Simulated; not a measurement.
## Molecular dynamics, with input and output: Si₂H₅OF₃ (part 1 of 5)

The run: molecular dynamics of Si₂H₅OF₃. Method and program: RKS B3LYP-D4/def2-SVP.

It belongs to a series of runs on one base structure; here: dynamics from the highest image of the converged band. Figures and captions count atoms from 1; the log counts them from 0 in places.

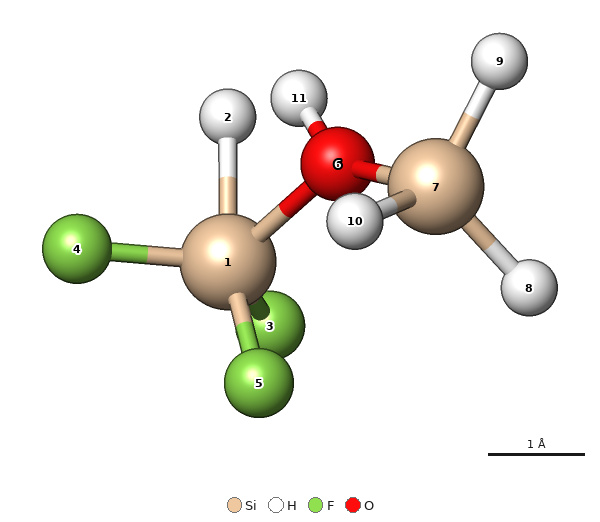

Figure 1. The structure as given in the input (ball-and-stick view, seen at a tilt; atoms are numbered from 1 in the order of the input).

## Results in brief

- outcome: finished
- mean temperature over the second half: 1403 K
- trajectory: 200 steps, 100 fs
- ensemble: nve
- temperature in the input: 100.0 K
- time step: 0.5 fs
- potential energy (last step): −26028.2969 eV
- mean-field energy (last step): −26027.9701 eV
- largest force (length of the vector) (last step): 4.448 eV/Å
- hardware: 4 threads of Arm Neoverse V1, 24 GiB of memory available, shared host
- wall time: 5.3 min (CPU time 20 min)
- peak memory: 0.28 GiB

## Remarks

So short a trajectory is not equilibrated.

## Input
```yaml
crystal:
  periodic: [false, false, false]
  atoms:
    - { symbol: Si, position_ang: [-0.179416, 0.129687, -0.072772] }
    - { symbol: H, position_ang: [-0.179188, 0.695787, 1.511862] }
    - { symbol: F, position_ang: [1.155309, -0.722409, 0.233875] }
    - { symbol: F, position_ang: [0.009283, 1.637265, -0.612627] }
    - { symbol: F, position_ang: [-0.601674, -0.586597, -1.484701] }
    - { symbol: O, position_ang: [-1.745626, -0.347226, 0.6556] }
    - { symbol: Si, position_ang: [-3.143647, -1.202949, 0.103906] }
    - { symbol: H, position_ang: [-2.728929, -2.574573, -0.270406] }
    - { symbol: H, position_ang: [-4.064219, -1.212094, 1.267589] }
    - { symbol: H, position_ang: [-3.719787, -0.460201, -1.04053] }
    - { symbol: H, position_ang: [-1.194806, 0.210511, 1.495503] }
basis:
  gaussian: { orbitals: def2-SVP }
hamiltonian:
  xc: b3lyp
  dispersion: d4
md:
  timestep: 0.5
  n_steps: 200
  ensemble: nve
  temperature: 100.0
  initial_velocities: maxwell_boltzmann
  seed: 10921
```

Launched with:
```bash
dft run input.yaml --threads 4 --pin off --max-ram 5120MiB --backend cpu --events-out ev --progress --plain --runs-dir out
```

## The program's output
```
Engine: dft, aarch64-unknown-linux-gnu
Functional definition: B3LYP
  parameter a0 = 0.2
  parameter ax = 0.72
  parameter ac = 0.81
  exchange = (1 - a0 - ax)*slater_x + ax*b88_x + a0*exact_x
  correlation = (1 - ac)*vwn_rpa_c + ac*lyp_c
1168 factors; integrals over basis functions are off by at most 3.7e-4 eV
mean field evaluation 1: about -26020.4449 eV, gradient 6.4e1 eV
mean field evaluation 2: about -26011.4148 eV, gradient 9.9e1 eV
mean field evaluation 4: about -26026.7318 eV, gradient 4.1e0 eV
mean field evaluation 8: about -26026.7666 eV, gradient 1.4e-1 eV
mean field -26026.76663651 eV, -956.4660323156 hartree, gradient 5.8e-5 eV, S^2 0.000000; 0 other end points of the search recorded, 0 dependent functions left out
the calculation of the forces begins
reference -26026.76689887 eV, -956.4660419572 hartree; 34, 34 occupied and 83, 83 virtual orbitals, 1168 factors
md step     0: t =     0.00 fs  T =   100.0 K  F+E_penalty+E_count = -26027.14685351 eV  E_kin = 0.116334 eV  conserved = -26027.03051952 eV  (25 SCF iters)
these checks for a lower state are left out or cut short: starts, cluster_reference, orbital_swaps, neighbouring_geometries, increment
1168 factors; integrals over basis functions are off by at most 3.7e-4 eV
mean field evaluation 16: about -26026.7568 eV, gradient 6.0e-1 eV
mean field -26026.76590455 eV, -956.4660054166 hartree, gradient 7.3e-5 eV, S^2 0.000000; 0 other end points of the search recorded, 0 dependent functions left out
the calculation of the forces begins
reference -26026.76616713 eV, -956.4660150663 hartree; 34, 34 occupied and 83, 83 virtual orbitals, 1168 factors
md step     1: t =     0.50 fs  T =    99.6 K  F+E_penalty+E_count = -26027.14633357 eV  E_kin = 0.115822 eV  conserved = -26027.03051144 eV  (26 SCF iters)
[... from here on the SCF iterations and repeated set-up lines of each step are left out, up to the last step ...]
md step     2: t =     1.00 fs  T =    98.4 K  F+E_penalty+E_count = -26027.14499709 eV  E_kin = 0.114504 eV  conserved = -26027.03049327 eV  (26 SCF iters)
md step     3: t =     1.50 fs  T =    96.8 K  F+E_penalty+E_count = -26027.14312178 eV  E_kin = 0.112655 eV  conserved = -26027.03046665 eV  (26 SCF iters)
md step     4: t =     2.00 fs  T =    95.1 K  F+E_penalty+E_count = -26027.14112068 eV  E_kin = 0.110687 eV  conserved = -26027.03043343 eV  (26 SCF iters)
md step     5: t =     2.50 fs  T =    93.8 K  F+E_penalty+E_count = -26027.13951143 eV  E_kin = 0.109115 eV  conserved = -26027.03039647 eV  (26 SCF iters)
md step     6: t =     3.00 fs  T =    93.3 K  F+E_penalty+E_count = -26027.13887713 eV  E_kin = 0.108520 eV  conserved = -26027.03035760 eV  (26 SCF iters)
md step     7: t =     3.50 fs  T =    94.1 K  F+E_penalty+E_count = -26027.13983228 eV  E_kin = 0.109513 eV  conserved = -26027.03031901 eV  (26 SCF iters)
md step     8: t =     4.00 fs  T =    96.9 K  F+E_penalty+E_count = -26027.14299322 eV  E_kin = 0.112711 eV  conserved = -26027.03028230 eV  (26 SCF iters)
md step     9: t =     4.50 fs  T =   102.0 K  F+E_penalty+E_count = -26027.14895819 eV  E_kin = 0.118709 eV  conserved = -26027.03024937 eV  (26 SCF iters)
md step    10: t =     5.00 fs  T =   110.1 K  F+E_penalty+E_count = -26027.15828919 eV  E_kin = 0.128068 eV  conserved = -26027.03022156 eV  (26 SCF iters)
md step    11: t =     5.50 fs  T =   121.5 K  F+E_penalty+E_count = -26027.17149298 eV  E_kin = 0.141291 eV  conserved = -26027.03020218 eV  (26 SCF iters)
md step    12: t =     6.00 fs  T =   136.5 K  F+E_penalty+E_count = -26027.18899386 eV  E_kin = 0.158802 eV  conserved = -26027.03019147 eV  (27 SCF iters)
md step    13: t =     6.50 fs  T =   155.5 K  F+E_penalty+E_count = -26027.21113829 eV  E_kin = 0.180955 eV  conserved = -26027.03018358 eV  (27 SCF iters)
md step    14: t =     7.00 fs  T =   178.9 K  F+E_penalty+E_count = -26027.23826007 eV  E_kin = 0.208083 eV  conserved = -26027.03017678 eV  (26 SCF iters)
md step    15: t =     7.50 fs  T =   206.7 K  F+E_penalty+E_count = -26027.27064967 eV  E_kin = 0.240437 eV  conserved = -26027.03021272 eV  (26 SCF iters)
md step    16: t =     8.00 fs  T =   238.7 K  F+E_penalty+E_count = -26027.30808090 eV  E_kin = 0.277738 eV  conserved = -26027.03034268 eV  (26 SCF iters)
md step    17: t =     8.50 fs  T =   274.0 K  F+E_penalty+E_count = -26027.34929341 eV  E_kin = 0.318767 eV  conserved = -26027.03052612 eV  (26 SCF iters, 3 dispersion substeps)
md step    18: t =     9.00 fs  T =   310.9 K  F+E_penalty+E_count = -26027.39236035 eV  E_kin = 0.361669 eV  conserved = -26027.03069133 eV  (26 SCF iters, 3 dispersion substeps)
md step    19: t =     9.50 fs  T =   348.4 K  F+E_penalty+E_count = -26027.43597612 eV  E_kin = 0.405258 eV  conserved = -26027.03071787 eV  (26 SCF iters, 3 dispersion substeps)
md step    20: t =    10.00 fs  T =   387.4 K  F+E_penalty+E_count = -26027.48117725 eV  E_kin = 0.450666 eV  conserved = -26027.03051081 eV  (26 SCF iters, 3 dispersion substeps)
md step    21: t =    10.50 fs  T =   431.8 K  F+E_penalty+E_count = -26027.53243118 eV  E_kin = 0.502286 eV  conserved = -26027.03014494 eV  (26 SCF iters, 3 dispersion substeps)
md step    22: t =    11.00 fs  T =   486.7 K  F+E_penalty+E_count = -26027.59614930 eV  E_kin = 0.566228 eV  conserved = -26027.02992153 eV  (26 SCF iters, 3 dispersion substeps)
md step    23: t =    11.50 fs  T =   555.2 K  F+E_penalty+E_count = -26027.67602670 eV  E_kin = 0.645885 eV  conserved = -26027.03014204 eV  (26 SCF iters, 3 dispersion substeps)
md step    24: t =    12.00 fs  T =   634.1 K  F+E_penalty+E_count = -26027.76848831 eV  E_kin = 0.737731 eV  conserved = -26027.03075718 eV  (26 SCF iters, 3 dispersion substeps)
md step    25: t =    12.50 fs  T =   715.1 K  F+E_penalty+E_count = -26027.86329172 eV  E_kin = 0.831918 eV  conserved = -26027.03137356 eV  (26 SCF iters, 3 dispersion substeps)
md step    26: t =    13.00 fs  T =   789.3 K  F+E_penalty+E_count = -26027.94982172 eV  E_kin = 0.918192 eV  conserved = -26027.03162956 eV  (25 SCF iters, 3 dispersion substeps)
md step    27: t =    13.50 fs  T =   852.6 K  F+E_penalty+E_count = -26028.02329053 eV  E_kin = 0.991818 eV  conserved = -26027.03147295 eV  (26 SCF iters, 3 dispersion substeps)
md step    28: t =    14.00 fs  T =   906.6 K  F+E_penalty+E_count = -26028.08579122 eV  E_kin = 1.054702 eV  conserved = -26027.03108903 eV  (26 SCF iters, 3 dispersion substeps)
md step    29: t =    14.50 fs  T =   956.3 K  F+E_penalty+E_count = -26028.14315725 eV  E_kin = 1.112450 eV  conserved = -26027.03070704 eV  (25 SCF iters, 3 dispersion substeps)
md step    30: t =    15.00 fs  T =  1006.2 K  F+E_penalty+E_count = -26028.20106066 eV  E_kin = 1.170591 eV  conserved = -26027.03046973 eV  (25 SCF iters, 3 dispersion substeps)
md step    31: t =    15.50 fs  T =  1059.4 K  F+E_penalty+E_count = -26028.26288858 eV  E_kin = 1.232460 eV  conserved = -26027.03042901 eV  (25 SCF iters, 3 dispersion substeps)
md step    32: t =    16.00 fs  T =  1116.3 K  F+E_penalty+E_count = -26028.32930874 eV  E_kin = 1.298692 eV  conserved = -26027.03061659 eV  (25 SCF iters, 3 dispersion substeps)
md step    33: t =    16.50 fs  T =  1174.8 K  F+E_penalty+E_count = -26028.39776104 eV  E_kin = 1.366721 eV  conserved = -26027.03103999 eV  (26 SCF iters, 3 dispersion substeps)
md step    34: t =    17.00 fs  T =  1229.7 K  F+E_penalty+E_count = -26028.46206769 eV  E_kin = 1.430509 eV  conserved = -26027.03155878 eV  (26 SCF iters, 3 dispersion substeps)
md step    35: t =    17.50 fs  T =  1274.6 K  F+E_penalty+E_count = -26028.51461208 eV  E_kin = 1.482756 eV  conserved = -26027.03185590 eV  (26 SCF iters, 3 dispersion substeps)
md step    36: t =    18.00 fs  T =  1306.5 K  F+E_penalty+E_count = -26028.55147657 eV  E_kin = 1.519879 eV  conserved = -26027.03159803 eV  (25 SCF iters, 3 dispersion substeps)
md step    37: t =    18.50 fs  T =  1329.3 K  F+E_penalty+E_count = -26028.57727928 eV  E_kin = 1.546470 eV  conserved = -26027.03080929 eV  (25 SCF iters, 3 dispersion substeps)
md step    38: t =    19.00 fs  T =  1353.1 K  F+E_penalty+E_count = -26028.60422780 eV  E_kin = 1.574126 eV  conserved = -26027.03010132 eV  (24 SCF iters, 3 dispersion substeps)
md step    39: t =    19.50 fs  T =  1386.2 K  F+E_penalty+E_count = -26028.64283976 eV  E_kin = 1.612659 eV  conserved = -26027.03018069 eV  (25 SCF iters, 3 dispersion substeps)
md step    40: t =    20.00 fs  T =  1427.7 K  F+E_penalty+E_count = -26028.69189297 eV  E_kin = 1.660908 eV  conserved = -26027.03098453 eV  (27 SCF iters, 3 dispersion substeps)
md step    41: t =    20.50 fs  T =  1467.8 K  F+E_penalty+E_count = -26028.73935079 eV  E_kin = 1.707595 eV  conserved = -26027.03175583 eV  (25 SCF iters, 3 dispersion substeps)
md step    42: t =    21.00 fs  T =  1496.8 K  F+E_penalty+E_count = -26028.77323220 eV  E_kin = 1.741295 eV  conserved = -26027.03193681 eV  (25 SCF iters, 3 dispersion substeps)
md step    43: t =    21.50 fs  T =  1511.7 K  F+E_penalty+E_count = -26028.79019576 eV  E_kin = 1.758633 eV  conserved = -26027.03156279 eV  (25 SCF iters, 3 dispersion substeps)
md step    44: t =    22.00 fs  T =  1516.8 K  F+E_penalty+E_count = -26028.79556060 eV  E_kin = 1.764580 eV  conserved = -26027.03098078 eV  (25 SCF iters, 3 dispersion substeps)
md step    45: t =    22.50 fs  T =  1519.4 K  F+E_penalty+E_count = -26028.79813329 eV  E_kin = 1.767632 eV  conserved = -26027.03050119 eV  (25 SCF iters, 3 dispersion substeps)
md step    46: t =    23.00 fs  T =  1525.7 K  F+E_penalty+E_count = -26028.80518676 eV  E_kin = 1.774919 eV  conserved = -26027.03026736 eV  (26 SCF iters, 3 dispersion substeps)
md step    47: t =    23.50 fs  T =  1538.6 K  F+E_penalty+E_count = -26028.82026180 eV  E_kin = 1.789952 eV  conserved = -26027.03030995 eV  (26 SCF iters, 3 dispersion substeps)
md step    48: t =    24.00 fs  T =  1557.8 K  F+E_penalty+E_count = -26028.84285956 eV  E_kin = 1.812233 eV  conserved = -26027.03062706 eV  (26 SCF iters, 3 dispersion substeps)
md step    49: t =    24.50 fs  T =  1579.2 K  F+E_penalty+E_count = -26028.86833010 eV  E_kin = 1.837197 eV  conserved = -26027.03113330 eV  (26 SCF iters, 3 dispersion substeps)
md step    50: t =    25.00 fs  T =  1596.7 K  F+E_penalty+E_count = -26028.88905722 eV  E_kin = 1.857484 eV  conserved = -26027.03157310 eV  (26 SCF iters, 3 dispersion substeps)
md step    51: t =    25.50 fs  T =  1604.9 K  F+E_penalty+E_count = -26028.89863460 eV  E_kin = 1.867055 eV  conserved = -26027.03157927 eV  (25 SCF iters, 3 dispersion substeps)
md step    52: t =    26.00 fs  T =  1604.5 K  F+E_penalty+E_count = -26028.89755524 eV  E_kin = 1.866599 eV  conserved = -26027.03095649 eV  (26 SCF iters, 3 dispersion substeps)
md step    53: t =    26.50 fs  T =  1603.7 K  F+E_penalty+E_count = -26028.89570724 eV  E_kin = 1.865654 eV  conserved = -26027.03005368 eV  (26 SCF iters, 3 dispersion substeps)
md step    54: t =    27.00 fs  T =  1613.4 K  F+E_penalty+E_count = -26028.90665893 eV  E_kin = 1.876985 eV  conserved = -26027.02967433 eV  (26 SCF iters, 3 dispersion substeps)
md step    55: t =    27.50 fs  T =  1638.2 K  F+E_penalty+E_count = -26028.93598144 eV  E_kin = 1.905771 eV  conserved = -26027.03021053 eV  (26 SCF iters, 3 dispersion substeps)
md step    56: t =    28.00 fs  T =  1671.6 K  F+E_penalty+E_count = -26028.97575193 eV  E_kin = 1.944620 eV  conserved = -26027.03113170 eV  (25 SCF iters, 3 dispersion substeps)
md step    57: t =    28.50 fs  T =  1702.3 K  F+E_penalty+E_count = -26029.01203441 eV  E_kin = 1.980370 eV  conserved = -26027.03166485 eV  (24 SCF iters, 3 dispersion substeps)
md step    58: t =    29.00 fs  T =  1723.2 K  F+E_penalty+E_count = -26029.03624532 eV  E_kin = 2.004680 eV  conserved = -26027.03156564 eV  (25 SCF iters, 3 dispersion substeps)
md step    59: t =    29.50 fs  T =  1734.9 K  F+E_penalty+E_count = -26029.04933193 eV  E_kin = 2.018243 eV  conserved = -26027.03108924 eV  (26 SCF iters, 3 dispersion substeps)
md step    60: t =    30.00 fs  T =  1743.0 K  F+E_penalty+E_count = -26029.05831956 eV  E_kin = 2.027725 eV  conserved = -26027.03059493 eV  (29 SCF iters, 3 dispersion substeps)
md step    61: t =    30.50 fs  T =  1753.9 K  F+E_penalty+E_count = -26029.07071099 eV  E_kin = 2.040399 eV  conserved = -26027.03031203 eV  (26 SCF iters, 3 dispersion substeps)
md step    62: t =    31.00 fs  T =  1771.2 K  F+E_penalty+E_count = -26029.09077799 eV  E_kin = 2.060457 eV  conserved = -26027.03032138 eV  (30 SCF iters, 3 dispersion substeps)
md step    63: t =    31.50 fs  T =  1794.6 K  F+E_penalty+E_count = -26029.11835631 eV  E_kin = 2.087726 eV  conserved = -26027.03063043 eV  (30 SCF iters, 3 dispersion substeps)
md step    64: t =    32.00 fs  T =  1820.2 K  F+E_penalty+E_count = -26029.14871050 eV  E_kin = 2.117530 eV  conserved = -26027.03118089 eV  (29 SCF iters, 3 dispersion substeps)
md step    65: t =    32.50 fs  T =  1840.9 K  F+E_penalty+E_count = -26029.17336809 eV  E_kin = 2.141598 eV  conserved = -26027.03177019 eV  (28 SCF iters, 3 dispersion substeps)
md step    66: t =    33.00 fs  T =  1849.3 K  F+E_penalty+E_count = -26029.18340281 eV  E_kin = 2.151354 eV  conserved = -26027.03204836 eV  (28 SCF iters, 3 dispersion substeps)
md step    67: t =    33.50 fs  T =  1842.4 K  F+E_penalty+E_count = -26029.17499105 eV  E_kin = 2.143290 eV  conserved = -26027.03170067 eV  (28 SCF iters, 3 dispersion substeps)
md step    68: t =    34.00 fs  T =  1824.9 K  F+E_penalty+E_count = -26029.15386216 eV  E_kin = 2.123024 eV  conserved = -26027.03083771 eV  (27 SCF iters, 3 dispersion substeps)
md step    69: t =    34.50 fs  T =  1807.7 K  F+E_penalty+E_count = -26029.13308108 eV  E_kin = 2.102920 eV  conserved = -26027.03016060 eV  (26 SCF iters, 3 dispersion substeps)
md step    70: t =    35.00 fs  T =  1798.5 K  F+E_penalty+E_count = -26029.12260901 eV  E_kin = 2.092275 eV  conserved = -26027.03033406 eV  (26 SCF iters, 3 dispersion substeps)
md step    71: t =    35.50 fs  T =  1795.5 K  F+E_penalty+E_count = -26029.11989230 eV  E_kin = 2.088732 eV  conserved = -26027.03115993 eV  (26 SCF iters, 3 dispersion substeps)
md step    72: t =    36.00 fs  T =  1788.6 K  F+E_penalty+E_count = -26029.11264350 eV  E_kin = 2.080807 eV  conserved = -26027.03183640 eV  (25 SCF iters, 3 dispersion substeps)
md step    73: t =    36.50 fs  T =  1769.5 K  F+E_penalty+E_count = -26029.09035330 eV  E_kin = 2.058476 eV  conserved = -26027.03187755 eV  (25 SCF iters, 3 dispersion substeps)
md step    74: t =    37.00 fs  T =  1736.8 K  F+E_penalty+E_count = -26029.05185016 eV  E_kin = 2.020457 eV  conserved = -26027.03139347 eV  (25 SCF iters, 3 dispersion substeps)
md step    75: t =    37.50 fs  T =  1696.4 K  F+E_penalty+E_count = -26029.00418410 eV  E_kin = 1.973433 eV  conserved = -26027.03075129 eV  (25 SCF iters, 3 dispersion substeps)
md step    76: t =    38.00 fs  T =  1656.4 K  F+E_penalty+E_count = -26028.95716336 eV  E_kin = 1.926910 eV  conserved = -26027.03025315 eV  (30 SCF iters, 3 dispersion substeps)
md step    77: t =    38.50 fs  T =  1623.3 K  F+E_penalty+E_count = -26028.91851113 eV  E_kin = 1.888464 eV  conserved = -26027.03004756 eV  (30 SCF iters, 3 dispersion substeps)
md step    78: t =    39.00 fs  T =  1599.9 K  F+E_penalty+E_count = -26028.89144183 eV  E_kin = 1.861267 eV  conserved = -26027.03017441 eV  (30 SCF iters, 3 dispersion substeps)
md step    79: t =    39.50 fs  T =  1584.6 K  F+E_penalty+E_count = -26028.87401648 eV  E_kin = 1.843420 eV  conserved = -26027.03059673 eV  (30 SCF iters, 3 dispersion substeps)
md step    80: t =    40.00 fs  T =  1571.8 K  F+E_penalty+E_count = -26028.85971270 eV  E_kin = 1.828555 eV  conserved = -26027.03115759 eV  (27 SCF iters, 3 dispersion substeps)
md step    81: t =    40.50 fs  T =  1554.5 K  F+E_penalty+E_count = -26028.84000615 eV  E_kin = 1.808461 eV  conserved = -26027.03154491 eV  (30 SCF iters, 3 dispersion substeps)
md step    82: t =    41.00 fs  T =  1528.3 K  F+E_penalty+E_count = -26028.80937649 eV  E_kin = 1.777978 eV  conserved = -26027.03139862 eV  (29 SCF iters, 3 dispersion substeps)
md step    83: t =    41.50 fs  T =  1495.6 K  F+E_penalty+E_count = -26028.77059630 eV  E_kin = 1.739943 eV  conserved = -26027.03065349 eV  (31 SCF iters, 3 dispersion substeps)
md step    84: t =    42.00 fs  T =  1465.9 K  F+E_penalty+E_count = -26028.73515092 eV  E_kin = 1.705301 eV  conserved = -26027.02984986 eV  (30 SCF iters, 3 dispersion substeps)
md step    85: t =    42.50 fs  T =  1448.6 K  F+E_penalty+E_count = -26028.71494123 eV  E_kin = 1.685168 eV  conserved = -26027.02977306 eV  (30 SCF iters, 3 dispersion substeps)
md step    86: t =    43.00 fs  T =  1444.6 K  F+E_penalty+E_count = -26028.71106182 eV  E_kin = 1.680532 eV  conserved = -26027.03053006 eV  (30 SCF iters, 3 dispersion substeps)
md step    87: t =    43.50 fs  T =  1444.9 K  F+E_penalty+E_count = -26028.71231117 eV  E_kin = 1.680907 eV  conserved = -26027.03140423 eV  (30 SCF iters, 3 dispersion substeps)
md step    88: t =    44.00 fs  T =  1438.6 K  F+E_penalty+E_count = -26028.70535932 eV  E_kin = 1.673629 eV  conserved = -26027.03173029 eV  (27 SCF iters, 3 dispersion substeps)
md step    89: t =    44.50 fs  T =  1421.1 K  F+E_penalty+E_count = -26028.68472306 eV  E_kin = 1.653275 eV  conserved = -26027.03144811 eV  (30 SCF iters, 3 dispersion substeps)
md step    90: t =    45.00 fs  T =  1395.4 K  F+E_penalty+E_count = -26028.65423383 eV  E_kin = 1.623348 eV  conserved = -26027.03088624 eV  (27 SCF iters, 3 dispersion substeps)
md step    91: t =    45.50 fs  T =  1368.5 K  F+E_penalty+E_count = -26028.62236590 eV  E_kin = 1.591981 eV  conserved = -26027.03038495 eV  (30 SCF iters, 3 dispersion substeps)
md step    92: t =    46.00 fs  T =  1346.8 K  F+E_penalty+E_count = -26028.59688905 eV  E_kin = 1.566747 eV  conserved = -26027.03014223 eV  (30 SCF iters, 3 dispersion substeps)
md step    93: t =    46.50 fs  T =  1333.6 K  F+E_penalty+E_count = -26028.58160192 eV  E_kin = 1.551375 eV  conserved = -26027.03022731 eV  (31 SCF iters, 3 dispersion substeps)
md step    94: t =    47.00 fs  T =  1327.7 K  F+E_penalty+E_count = -26028.57517241 eV  E_kin = 1.544550 eV  conserved = -26027.03062257 eV  (30 SCF iters, 3 dispersion substeps)
md step    95: t =    47.50 fs  T =  1324.0 K  F+E_penalty+E_count = -26028.57143165 eV  E_kin = 1.540228 eV  conserved = -26027.03120325 eV  (30 SCF iters, 3 dispersion substeps)
md step    96: t =    48.00 fs  T =  1315.0 K  F+E_penalty+E_count = -26028.56144684 eV  E_kin = 1.529750 eV  conserved = -26027.03169706 eV  (30 SCF iters, 3 dispersion substeps)
md step    97: t =    48.50 fs  T =  1294.7 K  F+E_penalty+E_count = -26028.53794957 eV  E_kin = 1.506216 eV  conserved = -26027.03173352 eV  (30 SCF iters, 3 dispersion substeps)
md step    98: t =    49.00 fs  T =  1263.4 K  F+E_penalty+E_count = -26028.50092264 eV  E_kin = 1.469802 eV  conserved = -26027.03112067 eV  (30 SCF iters, 3 dispersion substeps)
md step    99: t =    49.50 fs  T =  1229.0 K  F+E_penalty+E_count = -26028.45998409 eV  E_kin = 1.429759 eV  conserved = -26027.03022559 eV  (27 SCF iters, 3 dispersion substeps)
md step   100: t =    50.00 fs  T =  1202.3 K  F+E_penalty+E_count = -26028.42850076 eV  E_kin = 1.398646 eV  conserved = -26027.02985449 eV  (30 SCF iters, 3 dispersion substeps)
```
